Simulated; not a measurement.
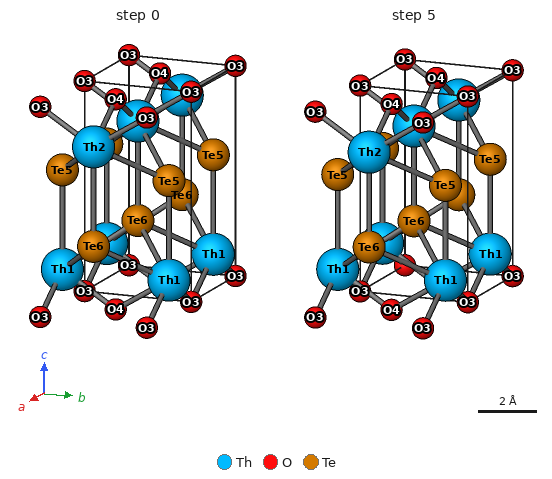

The structure of crystalline ThTeO (built on the PbFCl type) (coarse preliminary run) before (left) and after (right) a relaxation, at one scale.

The picture is a ball-and-stick view of the cell of the calculation, repeated 2 × 1 × 1 with one cell outlined, seen slightly off an axis.

Case: volume 20.767 Å^3/atom.

These are results of DFT PBEsol, scalar-relativistic, plane waves, PAW, not measurements. Settings: plane-wave cutoff 420 eV; k-point mesh 4 × 4 × 4; occupations gaussian; smearing width 0.05 eV; no spin polarisation; cell relaxed at fixed volume; force threshold 0.04 eV/Å; at most 40 steps.

Describe what moved and what it gained.

Answer. After 4 accepted moves (5 points after the start) the energy has fallen by 54.9 meV per cell of the calculation. Largest force component: 0.53 eV/Å at the start, under 0.0001 eV/Å at the end. Pressure: 3.41 GPa at the start and 1.10 GPa at the end. At 1 point the geometry stayed and the basis and grid were re-selected for the new cell (energy shift of 0.4 meV per cell of the calculation at most each time). The largest moves relative to the cell, 0.054 Å, are those of Te5 and Te6. Te6 goes along +c. By element the largest moves are Te 0.054 Å, Th 0.041 Å. O stays in place. The drawn cell changes at constant volume: a = b 4.050 → 4.092 Å (+1.0 %), c 7.598 → 7.442 Å (−2.1 %). Some distances before and after: Th1–Te5 3.597 → 3.428 Å, Th1–O3 2.382 → 2.407 Å, Th1–Te6 3.229 → 3.248 Å, Th1–Te5 (another image) 4.002 → 4.014 Å. The space group stays P4/nmm (No. 129).

Limits of the set-up: the k-point mesh is coarse for a cell with partly filled bands.

Run time: a run of the PBEsol fixed-volume relaxation behind this (6 atoms in its input) took 13 s (wall time) on 4 threads of Arm Neoverse V1, with a peak memory of 0.54 GiB. Command: `dft run input.yaml --threads 4 --pin off --max-ram 8192MiB --backend cpu --events-out ev --progress --plain --runs-dir out`. The host was shared, and the program was a development build.
